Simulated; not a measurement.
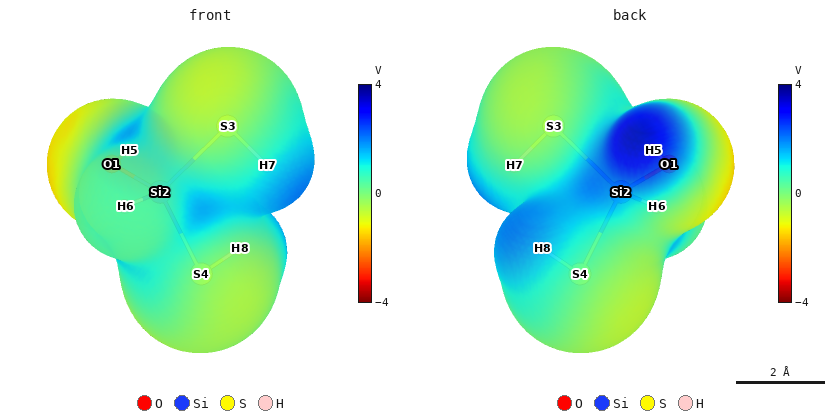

Figure. H4OS2Si (SMILES O[SiH](S)S). The molecular electrostatic potential painted on the density surface at 0.004 e/bohr³, seen from the front and from behind; the colour scale runs from red (negative) to blue (positive).

Theory: RKS PBE-D4/def2-SVP.

```yaml
atoms:
  - { symbol: O, position_ang: [-0.8439, 1.4877, -0.7546] }
  - { symbol: Si, position_ang: [0.0718, 0.5362, 0.2723] }
  - { symbol: S, position_ang: [1.6377, -0.3518, -0.9309] }
  - { symbol: S, position_ang: [-0.9754, -1.0295, 1.3339] }
  - { symbol: H, position_ang: [-1.1932, 1.0329, -1.5421] }
  - { symbol: H, position_ang: [0.5329, 1.4705, 1.3411] }
  - { symbol: H, position_ang: [1.8846, -1.3430, -0.0292] }
  - { symbol: H, position_ang: [-1.0221, -1.8601, 0.2537] }
```

Where is the surface potential most negative and most positive?

Answer. The most negative region (about −1.4 V, or −32 kcal/mol for a unit charge) lies over O1, the most positive (about +3.4 V, or +78 kcal/mol for a unit charge) over H5. O1 is a likely acceptor of a hydrogen bond.

Run time: the PBE-D4/def2-SVP relaxation behind this (8 atoms in its input) needed 4.7 min of wall time on one thread of Intel Xeon at 2.5 GHz (Skylake/Cascade Lake), with a peak memory of 0.13 GiB. The host was shared, and the program was a development build.
